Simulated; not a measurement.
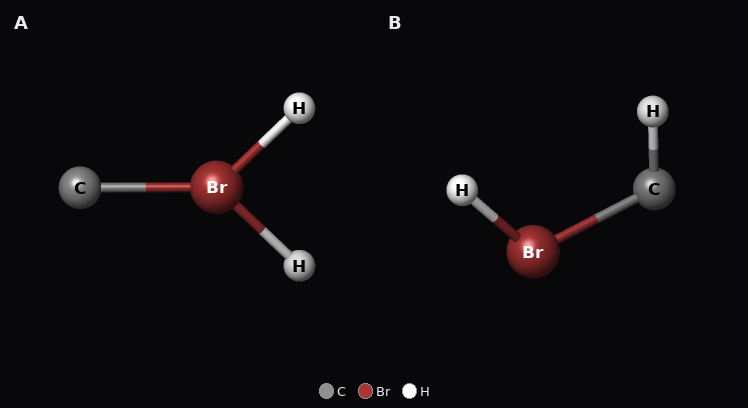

2 stationary structures of one formula. The species has charge +1 and is a spin singlet. Geometries: PBE-D4/def2-SVP. Electronic energies: PBE-D4/def2-SVP, without zero-point energy. No frequency run is at hand to confirm each as a minimum.

> Which structure is the most stable?

B is lowest (Cs); A lies 4.223 eV above it (C2v).

Run times: of two timed runs behind this (inputs of 4 atoms), the shorter took 3.9 s of wall time and the longer 5.5 s, on 2 threads of Arm Neoverse V2. The hosts were shared, and the program was a development build.
